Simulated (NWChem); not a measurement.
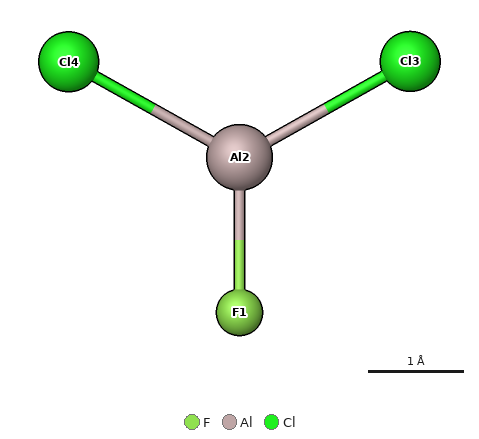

Figure 1. The structure as given in the input (ball-and-stick view, seen on its broad side; atoms are numbered from 1 in the order of the input). Sticks mark near contacts. Bond lengths as drawn: Al–Cl 2.06 Å and Al–F 1.63 Å.

## Run report: AlCl2F, energy and gradient calculation (part 1 of 3)

The run: energy and gradient calculation of AlCl2F. Method and program: MP2/def2-SVPD, RHF (NWChem 7.3.0).

The geometry comes from this level: PBE0-D4/def2-TZVP.

**Log**
```
Northwest Computational Chemistry Package (NWChem) 7.3.0
             --------------------------------------------------------

           Job information
           ---------------

    nwchem branch   = 7.3.0
    use scalapack   = T
    input           = a.nw
    prefix          = a.
    data base       = ./a.db
    status          = startup
    nproc           =        1

           Memory information
           ------------------

    heap     =     72089598 doubles =      550.0 Mbytes
    stack    =     72089595 doubles =      550.0 Mbytes
    global   =    144179200 doubles =     1100.0 Mbytes (distinct from heap & stack)
    total    =    288358393 doubles =     2200.0 Mbytes
    verify   = yes
    hardfail = no

           Directory information
           ---------------------

  0 permanent = .
  0 scratch   = .

                                NWChem Input Module
                                -------------------

 Scaling coordinates for geometry "geometry" by  1.889725989
 (inverse scale =  0.529177249)

                             Geometry "geometry" -> ""
                             -------------------------

 Output coordinates in angstroms (scale by  1.889725989 to convert to a.u.)

  No.       Tag          Charge          X              Y              Z
 ---- ---------------- ---------- -------------- -------------- --------------
    1 F                    9.0000     0.08742000     0.38822000     1.68235000
    2 Al                  13.0000     0.00480000     0.02153000     0.09360000
    3 Cl                  17.0000     1.22304000    -1.46369000    -0.66345000
    4 Cl                  17.0000    -1.31527000     1.05393000    -1.11251000

      Atomic Mass
      -----------

      F                 18.998400
      Al                26.981540
      Cl                34.968850

 Effective nuclear repulsion energy (a.u.)     244.2953794460

            Nuclear Dipole moment (a.u.)
            ----------------------------
        X                 Y               Z
 ---------------- ---------------- ----------------
    -1.3582027598    -6.0320998418   -26.1412787986

            XYZ format geometry
            -------------------
     4
 geometry
 F                     0.08742000     0.38822000     1.68235000
 Al                    0.00480000     0.02153000     0.09360000
 Cl                    1.22304000    -1.46369000    -0.66345000
 Cl                   -1.31527000     1.05393000    -1.11251000

 ==============================================================================
                                internuclear distances
 ------------------------------------------------------------------------------
       center one      |      center two      | atomic units |  angstroms
 ------------------------------------------------------------------------------
    2 Al               |   1 F                |     3.08518  |     1.63261
    3 Cl               |   2 Al               |     3.90177  |     2.06473
    4 Cl               |   2 Al               |     3.90179  |     2.06474
 ------------------------------------------------------------------------------
                         number of included internuclear distances:          3
 ==============================================================================

 ==============================================================================
                                 internuclear angles
 ------------------------------------------------------------------------------
        center 1       |       center 2       |       center 3       |  degrees
 ------------------------------------------------------------------------------
    1 F                |   2 Al               |   3 Cl               |   119.24
    1 F                |   2 Al               |   4 Cl               |   119.24
    3 Cl               |   2 Al               |   4 Cl               |   121.51
 ------------------------------------------------------------------------------
                            number of included internuclear angles:          3
 ==============================================================================

                      Basis "ao basis" -> "" (spherical)
                      -----
  [basis functions not shown]

 Summary of "ao basis" -> "" (spherical)
 ------------------------------------------------------------------------------
       Tag                 Description            Shells   Functions and Types
 ---------------- ------------------------------  ------  ---------------------
 F                         def2-SVPD                 9       23   4s3p2d
 Al                        def2-SVPD                10       24   5s3p2d
 Cl                        def2-SVPD                11       27   5s4p2d

                                 NWChem SCF Module
                                 -----------------

  ao basis        = "ao basis"
  functions       =   101
  atoms           =     4
  closed shells   =    28
  open shells     =     0
  charge          =   0.00
  wavefunction    = RHF
  input vectors   = atomic
  output vectors  = ./a.movecs
  use symmetry    = F
  symmetry adapt  = F

 Summary of "ao basis" -> "ao basis" (spherical)
 ------------------------------------------------------------------------------
       Tag                 Description            Shells   Functions and Types
 ---------------- ------------------------------  ------  ---------------------
 F                         def2-SVPD                 9       23   4s3p2d
 Al                        def2-SVPD                10       24   5s3p2d
 Cl                        def2-SVPD                11       27   5s4p2d

 Forming initial guess at       0.0s

      Superposition of Atomic Density Guess
      -------------------------------------

 Sum of atomic energies:       -1259.74808612

      Non-variational initial energy
      ------------------------------

 Total energy =   -1260.311385
 1-e energy   =   -2231.603938
 2-e energy   =     726.997174
 HOMO         =      -0.459063
 LUMO         =      -0.041882

 Starting SCF solution at       0.4s

 ----------------------------------------------
         Quadratically convergent ROHF

 Convergence threshold     :          1.000E-08
 Maximum no. of iterations :           80
 Final Fock-matrix accuracy:          1.000E-10
 ----------------------------------------------

              iter       energy          gnorm     gmax       time
             ----- ------------------- --------- --------- --------
                 1    -1260.0966981482  1.02D+00  3.10D-01      1.1
                 2    -1260.1554777414  2.17D-01  5.46D-02      2.7
                 3    -1260.1601022123  1.35D-02  3.50D-03      4.7
                 4    -1260.1601293804  1.09D-04  4.17D-05      8.1
                 5    -1260.1601293827  9.59D-09  2.05D-09     13.7

       Final RHF  results
       ------------------

         Total SCF energy =  -1260.160129382695
      One-electron energy =  -2233.268070229961
      Two-electron energy =    728.812561401315
 Nuclear repulsion energy =    244.295379445950

        Time for solution =     13.4s

             Final eigenvalues
             -----------------

              1
    1 -104.8179
    2 -104.8179
    3  -58.5697
    4  -26.2881
    5  -10.5800
    6  -10.5800
    7   -8.0544
    8   -8.0544
    9   -8.0524
   10   -8.0524
   11   -8.0522
   12   -8.0522
   13   -4.9937
   14   -3.3141
   15   -3.3128
   16   -3.3124
   17   -1.5495
   18   -1.1142
   19   -1.1016
   20   -0.7134
   21   -0.6626
   22   -0.6588
   23   -0.5920
   24   -0.5427
   25   -0.5062
   26   -0.5050
   27   -0.4904
   28   -0.4807
   29    0.0279
   30    0.0762
   31    0.1096
   32    0.1109
   33    0.1148
   34    0.1260
   35    0.1315
   36    0.1465
   37    0.1522
   38    0.1599

                       ROHF Final Molecular Orbital Analysis
                       -------------------------------------

 Vector   18  Occ=2.000000D+00  E=-1.114199D+00
              MO Center= -4.2D-02, -1.9D-01, -8.1D-01, r^2= 3.6D+00
   Bfn.  Coefficient  Atom+Function         Bfn.  Coefficient  Atom+Function
  ----- ------------  ---------------      ----- ------------  ---------------
    50      0.487065  3 Cl s                 77      0.486997  4 Cl s
    49     -0.365883  3 Cl s                 76     -0.365832  4 Cl s
    51      0.283466  3 Cl s                 78      0.283427  4 Cl s

 Vector   19  Occ=2.000000D+00  E=-1.101629D+00
              MO Center= -4.3D-02, -1.9D-01, -8.3D-01, r^2= 3.7D+00
   Bfn.  Coefficient  Atom+Function         Bfn.  Coefficient  Atom+Function
  ----- ------------  ---------------      ----- ------------  ---------------
    50      0.501139  3 Cl s                 77     -0.501205  4 Cl s
    49     -0.374194  3 Cl s                 76      0.374244  4 Cl s
    51      0.287419  3 Cl s                 78     -0.287458  4 Cl s

 Vector   20  Occ=2.000000D+00  E=-7.133931D-01
              MO Center=  7.9D-02,  3.5D-01,  1.5D+00, r^2= 1.1D+00
   Bfn.  Coefficient  Atom+Function         Bfn.  Coefficient  Atom+Function
  ----- ------------  ---------------      ----- ------------  ---------------
     7      0.576018  1 F  pz                10     -0.405247  1 F  pz
    26      0.189342  2 Al s                 27     -0.186126  2 Al s
    25      0.173967  2 Al s

 Vector   21  Occ=2.000000D+00  E=-6.625551D-01
              MO Center=  8.1D-02,  3.6D-01,  1.6D+00, r^2= 8.4D-01
   Bfn.  Coefficient  Atom+Function         Bfn.  Coefficient  Atom+Function
  ----- ------------  ---------------      ----- ------------  ---------------
     5      0.442968  1 F  px                 6     -0.439356  1 F  py
     8     -0.312594  1 F  px                 9      0.310045  1 F  py

 Vector   22  Occ=2.000000D+00  E=-6.587942D-01
              MO Center=  8.4D-02,  3.7D-01,  1.6D+00, r^2= 5.9D-01
   Bfn.  Coefficient  Atom+Function         Bfn.  Coefficient  Atom+Function
  ----- ------------  ---------------      ----- ------------  ---------------
     5      0.448916  1 F  px                 6      0.430710  1 F  py
     8     -0.320438  1 F  px                 9     -0.307443  1 F  py

 Vector   23  Occ=2.000000D+00  E=-5.920104D-01
              MO Center= -3.6D-02, -1.6D-01, -6.9D-01, r^2= 4.2D+00
   Bfn.  Coefficient  Atom+Function         Bfn.  Coefficient  Atom+Function
  ----- ------------  ---------------      ----- ------------  ---------------
    60      0.261188  3 Cl py                26      0.257296  2 Al s
    86      0.243836  4 Cl px                59     -0.232665  3 Cl px
    87     -0.211431  4 Cl py                57      0.201923  3 Cl py
    27     -0.195537  2 Al s                 83      0.186735  4 Cl px
    56     -0.177079  3 Cl px                25      0.171944  2 Al s

 Vector   24  Occ=2.000000D+00  E=-5.426959D-01
              MO Center= -4.0D-02, -1.8D-01, -7.8D-01, r^2= 4.4D+00
   Bfn.  Coefficient  Atom+Function         Bfn.  Coefficient  Atom+Function
  ----- ------------  ---------------      ----- ------------  ---------------
    88     -0.275200  4 Cl pz                60      0.270465  3 Cl py
    86     -0.229929  4 Cl px                57      0.214363  3 Cl py
    85     -0.208902  4 Cl pz                59     -0.205369  3 Cl px
    61      0.198193  3 Cl pz                83     -0.183971  4 Cl px
    56     -0.165504  3 Cl px                87      0.161286  4 Cl py

 Vector   25  Occ=2.000000D+00  E=-5.061897D-01
              MO Center= -4.2D-02, -1.9D-01, -8.2D-01, r^2= 4.1D+00
   Bfn.  Coefficient  Atom+Function         Bfn.  Coefficient  Atom+Function
  ----- ------------  ---------------      ----- ------------  ---------------
    59      0.302851  3 Cl px                86      0.302979  4 Cl px
    60      0.290689  3 Cl py                87      0.290507  4 Cl py
    56      0.221940  3 Cl px                83      0.222032  4 Cl px
    57      0.213025  3 Cl py                84      0.212893  4 Cl py
```

Run time: the NWChem run behind this (4 atoms in its input) took 40 s on one thread of AMD EPYC 7R32 (Zen 2). Command: `nwchem a.nw > a.out`. The host was shared, so the time is rough.
